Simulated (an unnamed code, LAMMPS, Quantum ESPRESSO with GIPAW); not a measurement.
# From local structure to NMR parameters in Ge8Ca8O24

The model is a germanate glass of 40 atoms, Ge8Ca8O24, relaxed by DFT.

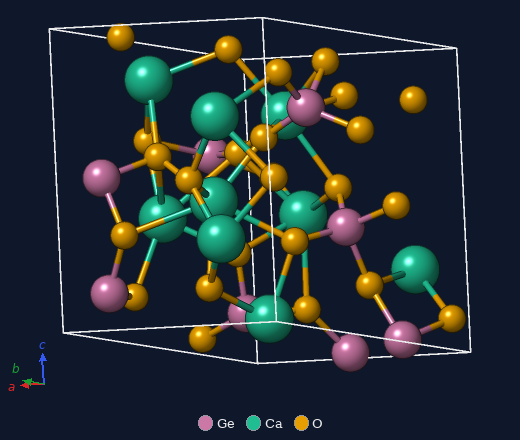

The relaxed model (germanium pink, calcium teal, oxygen orange). Bonds to atoms that aren't drawn are left out. Some periodic images of atoms are drawn too.

```
atom  surroundings  mean bond (Å)
 Ca9         Ca[5]          2.322
Ca10         Ca[6]          2.473
Ca11         Ca[5]          2.404
Ca12         Ca[6]          2.497
Ca13         Ca[6]          2.461
Ca14         Ca[6]          2.475
Ca15         Ca[7]          2.495
Ca16         Ca[6]          2.384
```

Q: Estimate the NMR parameters of these atoms (PBE; GIPAW shieldings, PAW field gradients).

σ_iso holds no macroscopic shape term. C_Q is for 43Ca.

```
atom  σ_iso (ppm)  span (ppm)  C_Q (MHz)   η_Q
 Ca9         1009         118      -5.43  0.81
Ca10         1075          66       3.23  0.83
Ca11         1043         107       4.43  0.50
Ca12         1080         100      -3.82  0.52
Ca13         1049         125       2.70  0.09
Ca14         1058          68      -3.70  0.54
Ca15         1030         151       4.97  0.77
Ca16         1038          91       3.37  0.50
```

The 43Ca shift (read from the shieldings) falls as the mean bond lengthens (correlation -0.72 over 8 atoms). Over the 5 sites of class Ca[6], σ_iso rises with the mean bond length, by 3.4 ppm for each 0.01 Å (correlation +0.84; few points, so a rough guide). The shares of structural units belong to this one small cell, cooled at 100 K/ps, and are not those of a real glass; strain and the lack of motion tend to raise C_Q of tetrahedral and modifier sites. The response used a single k-point, (¼, ¼, ¼). In tests on three oxide cells of about 25 atoms that left errors of 1 to 3.5 ppm on Si and Al, under 1 ppm on B, Li and H and 5 to 12 ppm on O (r.m.s., against a shifted 2×2×2 mesh); other nuclei were not tested. Spans missed by up to 10 ppm on Si and Al and by tens of ppm on O, so none are given for anions.

Figure made from data computed with the unnamed code and Quantum ESPRESSO with GIPAW.

Wall times in the study that this comes from, which may hold more runs than are used here (PBE, CaGeO3, 40 atoms), on shared hosts:

| program | run | k-mesh | cutoff | hardware | wall time |
| --- | --- | --- | --- | --- | --- |
| unnamed code | SCF and fields at the nuclei | 2×2×2 | 420 eV | 4 threads of Arm Neoverse V2 | 31 s |

Each time is that of one step. Some steps read the files of earlier runs, which need not all be listed here.

[Logs are printed without paths, hosts, clocks, repeated set-up lines and the standing remarks that a program may print on its own settings, such as how far it seeks lower states.]

[Hosts, paths, dates, database ids (printed as entryN), source tags and the programs' standing remarks are cut or masked in the printed files.]

[Where a shifted k mesh is named, it is that of the shielding runs; field gradients and relaxations by the unnamed code can have run on the unshifted mesh.]

[This study's Quantum ESPRESSO runs used a patched development version (8.0dev).]
